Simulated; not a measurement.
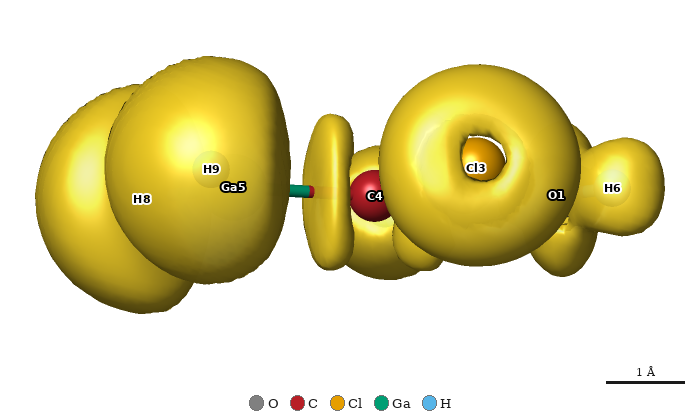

Figure 1: C$_{2}$H$_{4}$ClGaO (SMILES OC(Cl)=[CH][GaH2]). Isosurface of the electron localisation function at 0.8 (yellow), seen from one side. Core shells and regions of very low density are left out.

Computed with RHF/def2-SVP.

```xyz
9

O    -0.4852    1.7254    1.4316
C    -0.3039    0.5553    0.8283
Cl   -0.7740   -0.7931    1.8416
C     0.1794    0.4190   -0.4003
Ga    0.5074   -1.2176   -1.4238
H    -0.8370    1.6231    2.3027
H     0.4106    1.3773   -0.8574
H     1.0906   -1.0422   -2.8765
H     0.2121   -2.6470   -0.8463
```

**Describe the localisation domains.**

The surface consists of one region between bonded C–C atoms (shared pairs), one region between bonded C–Cl atoms (shared pairs), three regions around hydrogen nuclei, one lobe of the valence shell of C pointing towards Ga (polar bonds), one ring or bowl of non-bonding electrons around Cl and one joined region spread over several atoms (H, O), in which their bonds and any lone pairs are merged.

Values along some short contacts:
C–C (1.33 Å): the ELF peaks at about 0.95 between the atoms (a multiple bond). C–O (1.33 Å): the ELF peaks at about 0.90 between the atoms; a shared but strongly polarised pair.

Cost: the run behind this (9 atoms in its input) took 41 s of wall time on 2 threads of Intel Xeon Platinum 8488C (Sapphire Rapids), with a peak memory of 0.28 GiB. Launch command: `dft run input.yaml --threads 2 --pin off --max-ram 3072MiB --backend cpu --events-out ev --progress --plain --runs-dir out`. The host was shared with other jobs. The program was a development build.
